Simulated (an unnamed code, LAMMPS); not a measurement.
# Glassy 80SiO2-20Li2O (mol %) (75 atoms) in motion, part 3 of 3

Aim: follow glassy 80SiO2-20Li2O (mol %) (75 atoms) for a short time with forces from DFT, then look at structure and electrons in the last frame.

unnamed code; Kohn-Sham DFT, PBE, PAW (set soft_2), plane waves.

The cell: 20 Si, 10 Li and 45 O. The quench rate of 20 K/ps far exceeds what a furnace or splat quench reaches. The starting topology of bonds comes from the classical model. Sampling is at Γ alone, for a cell whose shortest periodic width is 10 Å.

So far, density (g/cm³): step 4 (local order late in the run) 2.43.

## Step 5: Single point at the last frame (continued)

Density of states as counts of states in windows of 1 eV (from the Fermi level), total and the larger projections:

```csv
from (eV),to (eV),total,O p,Si p
-10,-9,15.0,11.0,2.4
-9,-8,24.0,18.3,4.7
-8,-7,18.6,14.6,2.4
-7,-6,34.4,29.1,2.7
-6,-5,49.2,44.2,2.2
-5,-4,46.8,43.8,1.2
-4,-3,35.6,33.7,0.8
-3,-2,15.9,14.9,0.4
-2,-1,5.4,5.1,0.1
-1,1,0.0,0.0,0.0
1,2,2.0,0.1,0.1
2,3,1.3,0.2,0.3
3,4,13.9,2.0,3.9
4,5,19.6,2.5,7.3
```

Between -26 and -10 eV lie 115 more states.

The stored curve holds about 360 of the 380 electrons; the rest, give or take the few that broadening carries across the Fermi level, lie in deeper levels below its range.

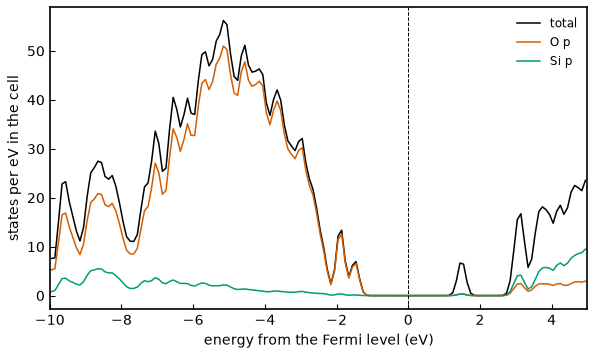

Total and projected density of states, with the broadening of the input.

The levels nearest the highest filled one (over half full), pooled over k-points and spins:

```csv
level less the highest filled one (eV),occupation
-1.13,2
-1.04,2
-0.865,2
-0.431,2
-0.379,2
0,2
2.98,0
4.49,0
4.60,0
4.68,0
5.01,0
5.16,0
```

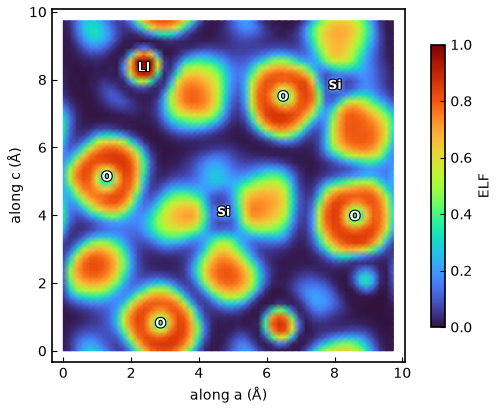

ELF in the ac plane at fractional y = 0.706, with atoms of Si and Li and O within 0.2 Å of it. It is the smooth field of the valence electrons, not physical close to the nuclei. The map starts off the cell's origin, so that atoms lie inside it.

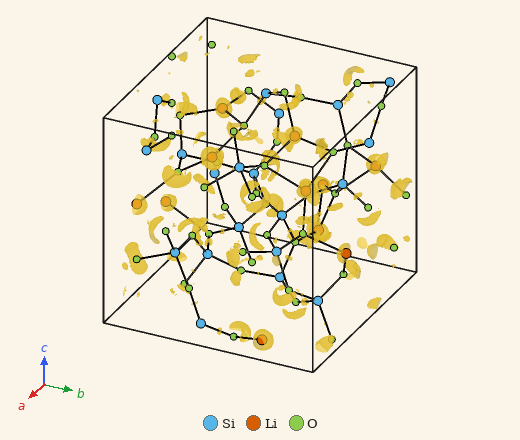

Surface of ELF = 0.85. Bonds to atoms that aren't drawn are left out.

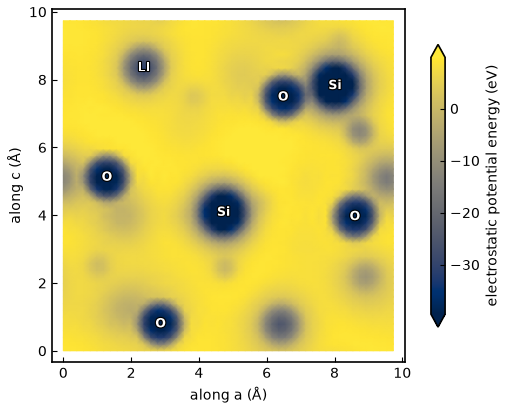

Electrostatic potential energy in the ac plane at fractional y = 0.706, with atoms of Si and Li and O within 0.2 Å of it. With pseudopotentials it is smooth inside the atoms' cores, unlike the true potential. The map starts off the cell's origin, so that atoms lie inside it.

Mean Löwdin charges: Li +0.81, O -0.83, Si +1.70 e (they miss 1.3 % of the electrons, so they add up to more than the cell's charge).

A closer look about O68, which has 4 bonded neighbours where the commonest count for O is 2: 12 atoms, nearest first, numbered in the order of the input, with positions taken from that point.

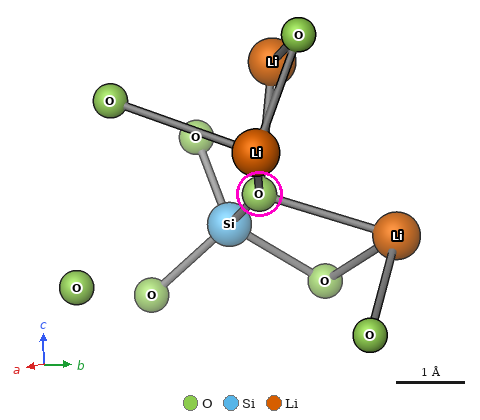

The atoms of the table, within 3.1 Å (arrows a, b, c point along x, y, z); some may hide others; the central atom is ringed.

```csv
atom,x,y,z,distance (Å),bonds,Löwdin charge (e),Fx,Fy,Fz (eV/Å)
O68,0.00,0.00,0.00,0.00,4,-0.99,0.72,0.94,-0.27
Si2,-0.98,-1.09,-0.55,1.57,4,1.70,-1.04,1.21,-3.50
Li30,1.44,0.78,0.75,1.80,4,0.80,0.33,0.41,0.07
Li25,-0.21,0.16,1.96,1.98,3,0.78,-0.23,-0.11,0.43
Li28,-1.05,1.73,-0.69,2.13,5,0.81,0.24,0.01,0.59
O32,-1.46,-1.87,0.69,2.47,2,-0.78,-2.42,-2.06,3.97
O60,-2.08,-0.10,-1.48,2.55,3,-0.79,0.69,-0.40,-1.57
O56,1.60,-1.59,1.50,2.71,3,-0.78,-0.83,-1.52,-1.93
O59,-0.84,-2.37,-1.61,2.98,2,-0.79,1.00,1.36,0.97
O40,1.13,1.39,2.50,3.07,4,-1.01,1.01,1.38,0.89
O61,0.70,2.22,-2.02,3.08,3,-0.81,0.30,0.28,-0.72
O66,1.85,-2.12,-1.27,3.09,2,-0.76,0.75,-0.14,0.61
```

The column of bonds counts only the pairs O-Si within 2.16 Å, O-Li within 2.52 Å; other neighbours, such as metal atoms beside each other in a compound, aren't counted, and periodic images can show an atom twice.

## Step 6: Outcome

| Item | Value |
| --- | --- |
| mean temperature, second half | 788.3 K |
| temperature swing, second half | 68.42 K |
| mean pressure, second half | 1.584 GPa |
| slope of the conserved energy against time, by least squares | -0.0047 meV/atom/ps |
| free energy per atom | -538.2811 eV/atom |
| pressure | 0.5645 GPa |
| r.m.s. force component | 1.332 eV/Å |
| gap (highest filled to lowest empty level) | 2.978 eV |
| wall time of the 2 DFT runs | 24 min |

Over the second half of 444 fs the temperature averages 788 K with swings of 68 K r.m.s. The conserved energy stays within 0.17 meV/atom, peak to peak. The count of bonds goes from 116 in the first frame to 115 in the last, by one set of cutoffs: 10 pairs passed out of them and 9 came within. The run spans 0.44 ps, too short for its means to be equilibrium values. Counting bonds as in the table, 40 % of Li atoms have 3 and as many 4, 49 % of O atoms have 2 and all Si atoms have 4 bonded neighbours. 78 % of the oxygens bridge two formers (Si) and 22 % are non-bridging. The highest filled and lowest empty levels differ by 2.98 eV (at Γ alone); a semilocal functional tends to put such gaps too low. In a disordered cell it changes from sample to sample, and tail or defect levels can set it.

Caveats: The network of bonds at the start is that of the classical potential that made the cell; in DFT 10 of its 116 bonded pairs passed out of the cutoffs and 9 came within them. The stress is far from hydrostatic: its diagonal is 2.8, 0.7, -1.9 GPa, compression counted positive. The pressure of a single frame lacks the kinetic term, about 0.88 GPa here.

Measured cost of this study's runs, whether or not they are used above (Li2Si4O9, 75 atoms), on shared hosts:

| program | run | level | k-mesh | cutoff | hardware | wall time |
| --- | --- | --- | --- | --- | --- | --- |
| unnamed code | dynamics of 444 steps | PBE | 1×1×1 | 420 eV | 4 threads of Arm Neoverse V2 | 24 min |
| unnamed code | SCF and DOS | PBE | 1×1×1 | 420 eV | 4 threads of Arm Neoverse V2 | 8.6 s |

[Logs are printed without paths, hosts, clocks, repeated set-up lines and the standing remarks that a program may print on its own settings, such as how far it seeks lower states.]

[Hosts, paths, dates, database ids (printed as entryN), source tags and the programs' standing remarks are cut or masked in the printed files.]
